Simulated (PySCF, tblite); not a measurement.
# C₇H₉GaOS: geometry, infrared bands and NMR shifts

Aim: predict the infrared bands and NMR shifts of C₇H₉GaOS (`C=[C]([GaH][O]C)c1cccs1`).

Programs: tblite 0.8.0 and PySCF 2.14.0, with density-fitted response routines of our own. Each step states its level of theory. These are calculated values for one molecule in the gas phase, unless marked as measured. Atoms are numbered from 0 throughout.

## Step 1: Starting geometry

19 atoms, charge 0, multiplicity 1; geometry from: force field or distance geometry start.

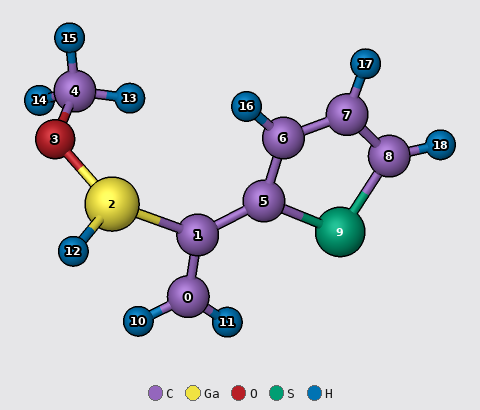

As it starts; carbon purple, gallium yellow, oxygen red, sulfur teal, hydrogen blue, atoms numbered; sticks join atoms by distance.

## Step 2: Relaxing the molecule with GFN2-xTB

Job settings and geometry (Å):

```
{"job": {"kind": "relax", "xc": "GFN2-xTB", "basis": "xTB"}, "charge": 0, "multiplicity": 1}
C     -0.120100    -2.028100    -1.378500
C     -0.127700    -1.167600    -0.388700
Ga    -1.968000    -1.110600     0.490200
O     -3.113700     0.178500     0.462200
C     -2.683600     1.449100     0.057600
C      1.104200    -0.457800    -0.067000
C      1.295600     0.454300     0.918900
C      2.508800     1.015600     1.069600
C      3.498800     0.633600     0.205600
S      2.751300    -0.564400    -0.885300
H     -1.051500    -2.551800    -1.603600
H      0.756300    -2.209000    -1.966200
H     -2.782800    -2.437100     0.964900
H     -1.577900     1.484900    -0.092600
H     -3.217800     1.648200    -0.906200
H     -2.944400     2.198800     0.845500
H      0.441700     0.722000     1.603500
H      2.718700     1.761100     1.859700
H      4.502300     0.989600     0.191100
```

Started as:

```sh
> OMP_NUM_THREADS=1 python probes_run.py task.json out
```

One launch serves the whole session: the jobs run in the order shown.

Standard output:

```text
step      E/eV     max force
  0    -762.27450    3.907
  1    -762.54103    1.789
  2    -762.64829    0.943
  3    -762.74552    0.998
  4    -762.78927    0.534
  5    -762.84737    0.606
  6    -762.88429    0.434
  7    -762.91138    0.390
  8    -762.92963    0.331
  9    -762.94671    0.321
 10    -762.96114    0.306
 11    -762.97238    0.299
 12    -762.98128    0.262
 13    -762.98996    0.252
 14    -762.99966    0.261
 15    -763.00931    0.224
 16    -763.01684    0.201
 17    -763.02221    0.165
 18    -763.02683    0.199
 19    -763.03232    0.186
 20    -763.03903    0.253
 21    -763.04549    0.220
 22    -763.05068    0.165
 23    -763.05568    0.182
 24    -763.06081    0.154
 25    -763.06630    0.194
 26    -763.07192    0.249
 27    -763.07716    0.274
 28    -763.08226    0.260
 29    -763.08799    0.206
 30    -763.09466    0.211
 31    -763.10183    0.217
 32    -763.10863    0.189
 33    -763.11418    0.151
 34    -763.11819    0.144
 35    -763.12085    0.120
 36    -763.12277    0.109
 37    -763.12459    0.125
 38    -763.12668    0.141
 39    -763.12928    0.125
 40    -763.13283    0.125
 41    -763.13529    0.134
 42    -763.13864    0.140
 43    -763.14154    0.129
 44    -763.14419    0.147
 45    -763.14625    0.132
 46    -763.14793    0.116
 47    -763.14927    0.092
 48    -763.15061    0.097
 49    -763.15208    0.096
 50    -763.15339    0.064
 51    -763.15427    0.056
 52    -763.15488    0.066
 53    -763.15551    0.074
 54    -763.15630    0.074
 55    -763.15710    0.072
 56    -763.15777    0.061
 57    -763.15836    0.062
 58    -763.15897    0.063
 59    -763.15968    0.068
 60    -763.16043    0.055
 61    -763.16104    0.051
 62    -763.16154    0.049
 63    -763.16204    0.056
 64    -763.16256    0.055
 65    -763.16312    0.048
 66    -763.16375    0.063
 67    -763.16449    0.065
 68    -763.16546    0.089
 69    -763.16668    0.097
 70    -763.16785    0.079
 71    -763.16867    0.064
 72    -763.16925    0.053
 73    -763.16986    0.078
 74    -763.17071    0.082
 75    -763.17180    0.113
 76    -763.17282    0.084
 77    -763.17369    0.055
 78    -763.17424    0.048
 79    -763.17483    0.069
 80    -763.17554    0.088
 81    -763.17642    0.084
 82    -763.17740    0.103
 83    -763.17876    0.129
 84    -763.18074    0.138
 85    -763.18330    0.127
 86    -763.18529    0.125
 87    -763.18644    0.406
 88    -763.18975    0.135
 89    -763.19363    0.150
 90    -763.19871    0.354
 91    -763.20394    0.323
 92    -763.20797    0.156
 93    -763.20993    0.165
 94    -763.21267    0.107
 95    -763.21513    0.100
 96    -763.21665    0.070
 97    -763.21780    0.068
 98    -763.21840    0.065
 99    -763.21933    0.051
100    -763.22003    0.049
101    -763.22039    0.042
102    -763.22063    0.037
103    -763.22094    0.038
104    -763.22131    0.040
105    -763.22170    0.040
106    -763.22201    0.035
107    -763.22220    0.031
108    -763.22244    0.034
109    -763.22273    0.039
110    -763.22303    0.042
111    -763.22332    0.041
112    -763.22363    0.047
113    -763.22405    0.052
114    -763.22468    0.076
115    -763.22567    0.095
116    -763.22701    0.085
117    -763.22854    0.101
118    -763.23005    0.122
119    -763.23150    0.112
120    -763.23329    0.106
121    -763.23512    0.117
122    -763.23762    0.101
123    -763.23948    0.113
124    -763.24091    0.095
125    -763.24158    0.065
126    -763.24281    0.077
127    -763.24325    0.064
128    -763.24369    0.051
129    -763.24402    0.052
130    -763.24442    0.047
131    -763.24490    0.072
132    -763.24521    0.050
133    -763.24547    0.043
134    -763.24589    0.037
135    -763.24609    0.046
136    -763.24639    0.044
137    -763.24655    0.034
138    -763.24668    0.032
139    -763.24680    0.024
140    -763.24692    0.018
141    -763.24697    0.014
142    -763.24701    0.013
143    -763.24704    0.012
144    -763.24709    0.015
145    -763.24713    0.016
146    -763.24719    0.019
147    -763.24725    0.024
148    -763.24732    0.024
149    -763.24738    0.016
150    -763.24743    0.014
151    -763.24746    0.012
152    -763.24749    0.016
153    -763.24752    0.017
154    -763.24756    0.015
155    -763.24760    0.016
156    -763.24766    0.016
157    -763.24772    0.021
158    -763.24781    0.028
159    -763.24791    0.036
160    -763.24802    0.034
161    -763.24814    0.025
162    -763.24827    0.035
163    -763.24845    0.040
164    -763.24870    0.034
165    -763.24894    0.022
166    -763.24910    0.021
167    -763.24917    0.020
168    -763.24921    0.026
169    -763.24927    0.022
170    -763.24937    0.022
171    -763.24950    0.022
172    -763.24962    0.024
173    -763.24978    0.028
174    -763.25001    0.033
175    -763.25036    0.039
176    -763.25073    0.039
177    -763.25103    0.034
178    -763.25116    0.065
179    -763.25127    0.044
180    -763.25138    0.028
181    -763.25144    0.013
182    -763.25147    0.011
183    -763.25148    0.009
```

Hardware: 1 thread of Arm Neoverse N1, shared host.

The steps of the relaxation: (not every step is listed)

```csv
step,energy from step 0 (eV),largest force (eV/Å)
0,0.0000,3.9065
1,-0.2665,1.7890
2,-0.3738,0.9429
3,-0.4710,0.9980
4,-0.5148,0.5342
5,-0.5729,0.6058
6,-0.6098,0.4339
7,-0.6369,0.3898
8,-0.6551,0.3305
25,-0.7918,0.1944
42,-0.8641,0.1395
59,-0.8852,0.0680
76,-0.8983,0.0840
93,-0.9354,0.1651
110,-0.9485,0.0423
127,-0.9688,0.0641
144,-0.9726,0.0148
161,-0.9736,0.0245
178,-0.9767,0.0648
179,-0.9768,0.0445
180,-0.9769,0.0282
181,-0.9769,0.0127
182,-0.9770,0.0114
183,-0.9770,0.0095
```

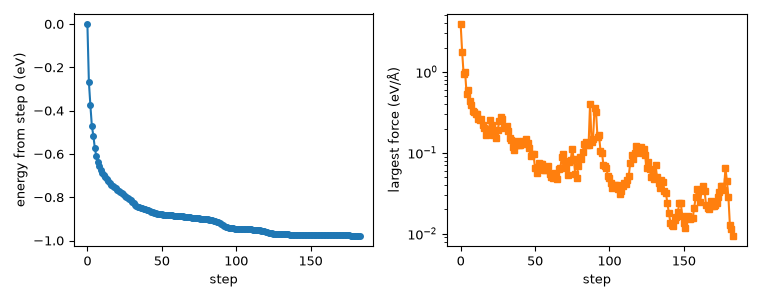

Energy and force, step by step.

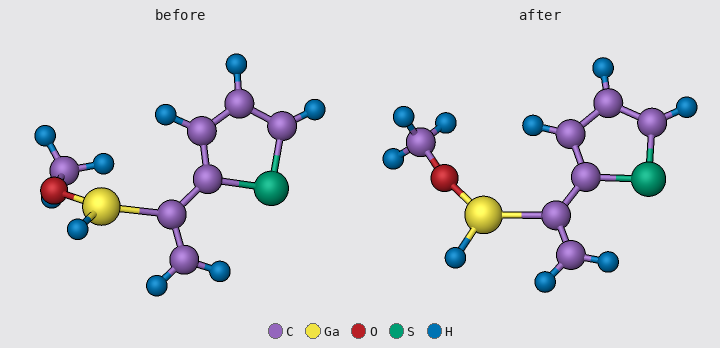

The geometry before (left) and after (right).

Distances of close pairs at the start and the end, largest changes first:

```csv
bond,before (Å),after (Å),change (Å)
C5–S9,1.842,1.748,-0.095
C8–S9,1.784,1.717,-0.068
Ga2–H12,1.628,1.561,-0.066
C6–C7,1.345,1.408,+0.062
C6–H16,1.127,1.080,-0.046
C7–H17,1.106,1.076,-0.031
C4–H14,1.120,1.093,-0.027
C4–H15,1.118,1.093,-0.025
```

The final coordinates are the input of the step that follows.

## Step 3: Harmonic vibrations with GFN2-xTB

Job settings and geometry (Å):

```
{"job": {"kind": "ir", "xc": "GFN2-xTB", "basis": "xTB"}, "charge": 0, "multiplicity": 1}
C      0.261314    -2.668826    -1.069535
C      0.154041    -1.457184    -0.522198
Ga    -1.790780    -0.911056    -0.264859
O     -2.567700     0.527692     0.234749
C     -2.939785     1.816844     0.671028
C      1.242189    -0.599177    -0.157565
C      1.146150     0.586235     0.524474
C      2.390065     1.205266     0.750079
C      3.426170     0.491618     0.235240
S      2.911511    -0.954823    -0.533131
H     -0.632411    -3.237248    -1.309016
H      1.211610    -3.135316    -1.287649
H     -2.867354    -1.979508    -0.634156
H     -2.118526     2.527319     0.544412
H     -3.796625     2.162629     0.087607
H     -3.220801     1.784117     1.727056
H      0.198235     0.984329     0.856206
H      2.511032     2.139167     1.269877
H      4.471859     0.727174     0.258187
```

Standard output:

```text
mode    cm-1     km/mol
  1      18.1      0.24
  2      28.8      0.04
  3      54.2      0.12
  4      59.9      0.17
  5     113.3      7.31
  6     125.8     15.27
  7     133.6      0.31
  8     170.8     17.11
  9     214.7      6.09
 10     237.8      8.79
 11     296.4     14.18
 12     365.7     45.78
 13     437.2     29.03
 14     451.6     15.51
 15     460.5     21.92
 16     527.7      0.85
 17     542.2     57.22
 18     603.6      5.08
 19     693.9      7.53
 20     701.5      6.05
 21     731.4      3.69
 22     739.9     18.54
 23     796.4      5.79
 24     846.1      0.65
 25     851.2     17.01
 26     868.9     30.33
 27     994.5     17.90
 28    1071.4      6.79
 29    1078.7      0.22
 30    1105.7    215.57
 31    1131.4      0.74
 32    1134.0      5.44
 33    1168.0      3.40
 34    1192.8     16.03
 35    1335.9      3.25
 36    1381.3      7.22
 37    1412.2      1.31
 38    1442.5     12.67
 39    1479.2      1.54
 40    1482.3      2.63
 41    1533.8      1.38
 42    1595.9    253.68
 43    1637.7    325.07
 44    2937.8     38.61
 45    2944.9     34.51
 46    2956.5     47.68
 47    2984.3     10.79
 48    3061.5     31.49
 49    3066.2     22.09
 50    3126.9     18.36
 51    3161.3      6.90
```

Hardware: 1 thread of Arm Neoverse N1, shared host.

Which atoms move in the most intense modes:

```csv
cm⁻¹,km/mol,atoms
366,45.8,"H12 34 %, C1 30 %"
542,57.2,H12 80 %
1106,215.6,"O3 56 %, C4 41 %"
1596,253.7,"H12 47 %, C1 24 %, C0 21 %"
1638,325.1,"H12 51 %, C1 26 %, C0 18 %"
2938,38.6,"H13 76 %, H15 12 %"
2945,34.5,"H15 64 %, H14 23 %"
2956,47.7,"H14 68 %, H15 18 %, H13 12 %"
```

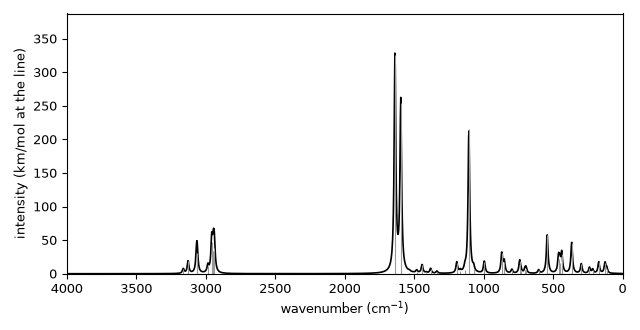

The infrared spectrum from these modes, unscaled. Lines are broadened to a width of 14 cm⁻¹ (Lorentzian).

## Step 4: NMR shieldings: PBE0/pcSseg-1

The job, as its differences from that of step 3:

```diff
@@ -1,2 +1,2 @@
-{"job": {"kind": "ir", "xc": "GFN2-xTB", "basis": "xTB"}, "charge": 0, "multiplicity": 1}
+{"job": {"kind": "nmr", "xc": "PBE0", "basis": "pcSseg-1"}, "charge": 0, "multiplicity": 1}
 C      0.261314    -2.668826    -1.069535
```

With the program's defaults for keys left out, this is: GIAO PBE0/pcSseg-1 NMR shielding, non-relativistic, gas phase.

Standard output:

```text
coarse grid: 77424 points
cycle   1  E = -2669.1420340740  dE =  1.073e+00  |g| = 1.239e+00  |ddm| = 4.607e+00
cycle   2  E = -2668.6476990761  dE =  4.943e-01  |g| = 2.023e+00  |ddm| = 2.082e+00
cycle   3  E = -2669.3030508565  dE = -6.554e-01  |g| = 3.955e-01  |ddm| = 1.550e+00
cycle   4  E = -2669.3315149372  dE = -2.846e-02  |g| = 9.990e-02  |ddm| = 3.339e-01
cycle   5  E = -2669.3326646220  dE = -1.150e-03  |g| = 3.656e-02  |ddm| = 1.099e-01
cycle   6  E = -2669.3329354857  dE = -2.709e-04  |g| = 1.557e-02  |ddm| = 4.855e-02
cycle   7  E = -2669.3329989021  dE = -6.342e-05  |g| = 3.420e-03  |ddm| = 2.005e-02
cycle   8  E = -2669.3330015935  dE = -2.691e-06  |g| = 8.838e-04  |ddm| = 4.209e-03
final grid: 163048 points
cycle   9  E = -2669.3330033140  dE =  2.401e-07  |g| = 1.353e-03  |ddm| = 3.020e-03
cycle  10  E = -2669.3330021984  dE =  1.116e-06  |g| = 2.449e-03  |ddm| = 4.224e-03
cycle  11  E = -2669.3330037751  dE = -1.577e-06  |g| = 2.832e-04  |ddm| = 2.873e-03
cycle  12  E = -2669.3330037940  dE = -1.894e-08  |g| = 3.124e-05  |ddm| = 2.564e-04
cycle  13  E = -2669.3330037943  dE = -2.187e-10  |g| = 1.046e-05  |ddm| = 3.939e-05
converged SCF energy = -2669.3330037943

GIAO shielding tensors (ppm)
atom      isotropic    diamagn.    paramagn.     s11        s22        s33       span
  0 C       55.194     252.739    -197.546    -54.957     64.221    156.316    211.272
  1 C       29.505     259.160    -229.655    -59.374     -2.216    150.106    209.480
  2 Ga    1442.848    2640.707   -1197.859   1265.002   1429.978   1633.565    368.563
  3 O      260.057     400.974    -140.917    172.115    221.144    386.912    214.797
  4 C      125.851     240.514    -114.663     94.015    100.283    183.255     89.240
  5 C       30.222     262.095    -231.873    -33.343     13.143    110.867    144.210
  6 C       50.740     252.738    -201.999    -22.571     38.044    136.745    159.316
  7 C       55.955     252.341    -196.386    -27.584     43.779    151.670    179.254
  8 C       52.577     263.715    -211.138    -38.824     53.500    143.054    181.878
  9 S      297.996    1057.335    -759.340    149.584    303.526    440.877    291.293
 10 H       25.889      30.175      -4.286     23.282     23.440     30.944      7.662
 11 H       24.843      30.827      -5.983     22.180     22.887     29.463      7.283
 12 H       26.355      29.002      -2.647     19.400     21.588     38.076     18.676
 13 H       27.036      30.422      -3.386     22.096     25.630     33.383     11.286
 14 H       27.040      26.423       0.617     22.575     24.789     33.756     11.181
 15 H       27.136      27.588      -0.452     23.173     24.333     33.902     10.729
 16 H       24.431      35.252     -10.821     20.127     25.246     27.920      7.793
 17 H       24.627      30.929      -6.302     21.599     25.140     27.141      5.542
 18 H       24.583      30.145      -5.563     21.480     24.848     27.420      5.940
```

Wall time 2.3 min (1 thread of Arm Neoverse N1, shared host); peak memory 1.2 GiB.

The references, computed at this level on geometries of the same kind, shield at (ppm): 1H TMS 31.72, 13C TMS 186.9, 17O H2O 336.1, 33S CS2 504. Their shielding less the atom's gives the shift. The references are single molecules in the gas phase, so shifts against H2O, NH3, PH3, H3PO4 or CFCl3 are not on the usual liquid scales and can be off by tens of ppm. Atoms listed in one row are averaged.

```csv
atoms,environment,σ (ppm),δ (ppm)
C1,fully substituted alkene carbon,29.5,157.4
C5,substituted aromatic carbon next to the ring sulfur,30.2,156.7
C6,aromatic CH,50.7,136.2
C8,aromatic CH next to the ring sulfur,52.6,134.3
C0,terminal =CH2 carbon,55.2,131.7
C7,aromatic CH,56.0,131.0
C4,methyl carbon bonded to O,125.9,61.1
H16,hydrogen on an aromatic CH,24.43,7.29
H18,hydrogen on an aromatic CH next to the ring sulfur,24.58,7.13
H17,hydrogen on an aromatic CH,24.63,7.09
H11,hydrogen on a terminal =CH2 carbon,24.84,6.87
H10,hydrogen on a terminal =CH2 carbon,25.89,5.83
H12,"hydrogen on a Ga bonded to C, O",26.35,5.36
"H13, H14, H15",hydrogen on a methyl carbon bonded to O,27.07,4.65
Ga2,"Ga bonded to C, O, H",1443,–
O3,"oxygen bonded to C, Ga",260.1,76.0
S9,aromatic ring sulfur,298,206
```

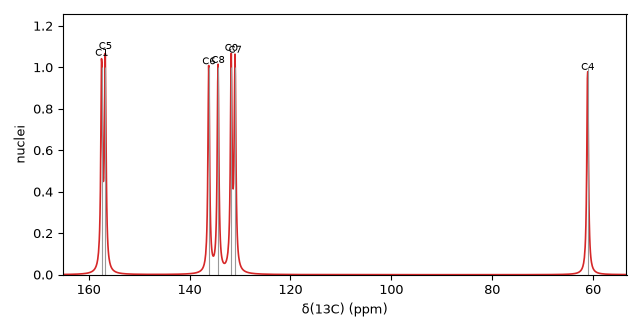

13C lines at the computed shifts, without couplings. Lines are broadened to a width of 0.39 ppm (Lorentzian).

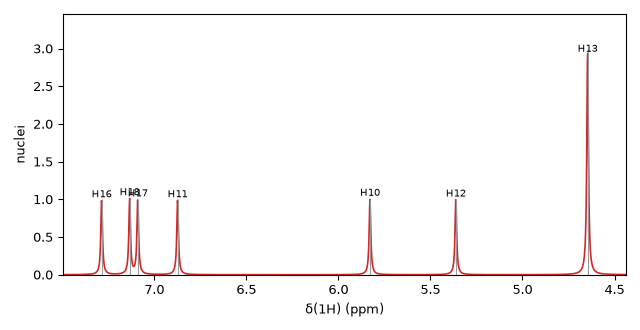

1H lines at the computed shifts, without couplings. Lines are broadened to a width of 0.01 ppm (Lorentzian).

Charges from the same density, by scheme (e):

```csv
atoms,Mulliken,IAO,Hirshfeld,ESP fit
C0,-0.11,-0.30,-0.11,-0.39
C1,-0.49,-0.25,-0.12,-0.23
Ga2,0.97,0.77,0.49,0.79
O3,-0.78,-0.60,-0.29,-0.44
C4,0.04,-0.18,-0.04,-0.19
C5,-0.30,-0.14,-0.04,0.03
C6,-0.07,-0.18,-0.07,-0.10
C7,-0.02,-0.18,-0.07,-0.30
C8,-0.26,-0.31,-0.08,-0.20
S9,0.29,0.32,0.11,0.03
```

IAO charges:

C0 -0.30; C1 -0.25; Ga2 0.77; O3 -0.60; C4 -0.18; C5 -0.14; C6 -0.18; C7 -0.18; C8 -0.31; S9 0.32; H10 0.15; H11 0.15; H12 -0.16; H13 0.13; H14 0.14; H15 0.14; H16 0.16; H17 0.16; H18 0.17

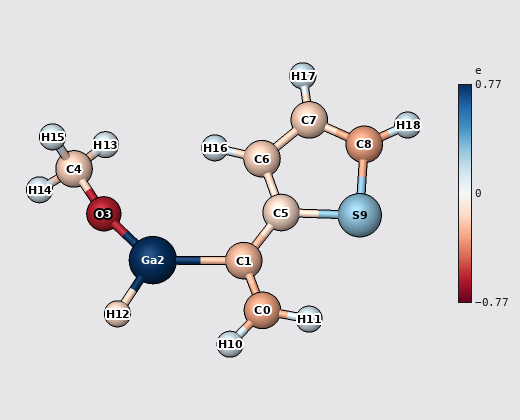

IAO charges, as colours on the atoms.

Mayer bond orders: C0–C1 1.92, C1–Ga2 0.74, Ga2–O3 0.84, O3–C4 0.89, C1–C5 1.01, C5–C6 1.54, C6–C7 1.28, C7–C8 1.57, C8–S9 1.17, S9–C5 1.14.

Ring of atoms C5, C6, C7, C8, S9: NICS(0) -10.8, NICS(1) -10.1, NICS(1)zz -22.4 ppm (means of both faces).

## Step 5: Summary of results

```
                                                              quantity                                               value
                             strongest single infrared mode (GFN2-xTB)                               1638 cm⁻¹, 325 km/mol
                                          zero-point energy (GFN2-xTB)                                       82.2 kcal/mol
                                13C shifts against TMS (PBE0/pcSseg-1)  157.4, 156.7, 136.2, 134.3, 131.7, 131.0, 61.1 ppm
1H shifts against TMS (PBE0/pcSseg-1, means over atoms taken as alike)        7.29, 7.13, 7.09, 6.87, 5.83, 5.36, 4.65 ppm
                                17O shifts against H2O (PBE0/pcSseg-1)                                            76.0 ppm
                                33S shifts against CS2 (PBE0/pcSseg-1)                                             206 ppm
                                      shieldings of Ga (PBE0/pcSseg-1)                                      Ga2 1442.8 ppm
```

Relaxing lowered the energy by 0.977 eV in 183 steps; the close pair that moved most is C5–S9, from 1.842 to 1.748 Å. All 51 modes are real, so the xTB geometry is a minimum. The strongest single mode, at 1638 cm⁻¹, moves mainly H12 and C1. Unscaled tight-binding wavenumbers are off by several per cent, some by more. Its intensities can rank the bands wrongly. At PBE0/pcSseg-1: Shielding is most anisotropic at Ga2 (span 369 ppm, paramagnetic term -1198 ppm). NICS(1)zz of -22 ppm above the planar ring from C5 marks a diatropic (aromatic) ring current. Spin-orbit coupling is left out, which matters for shieldings and couplings at and beside the heavy atoms.
